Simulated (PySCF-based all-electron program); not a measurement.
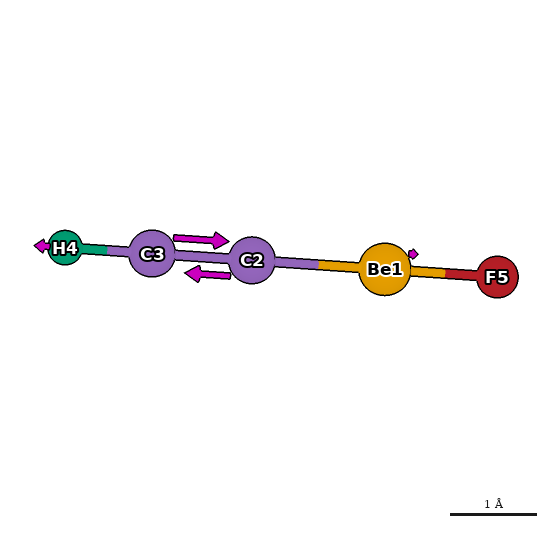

Arrows show the forces on the atoms, 1 Å of arrow for 1 eV/Å; forces under a tenth of the largest aren't drawn. Level of theory: PBE, all-electron, scalar-relativistic (Koelling-Harmon), large uncontracted Gaussian sets (PySCF-based all-electron program).

> On which atom is the force largest, and how large is it?

On C3: 0.69 eV/Å.

> Along which bond is the force strongest?

C2–C3, now 1.225 Å: the forces pull its atoms together, so a first step downhill shortens it.

List the force components in the frame of the picture (x right, y up, z towards the viewer), in eV/Å.

```tsv
atom	Fx	Fy	Fz
Be1	0.12	−0.01	−0.04
C2	−0.54	0.04	0.17
C3	0.66	−0.04	−0.21
H4	−0.19	0.01	0.06
F5	−0.04	0.00	0.01
```
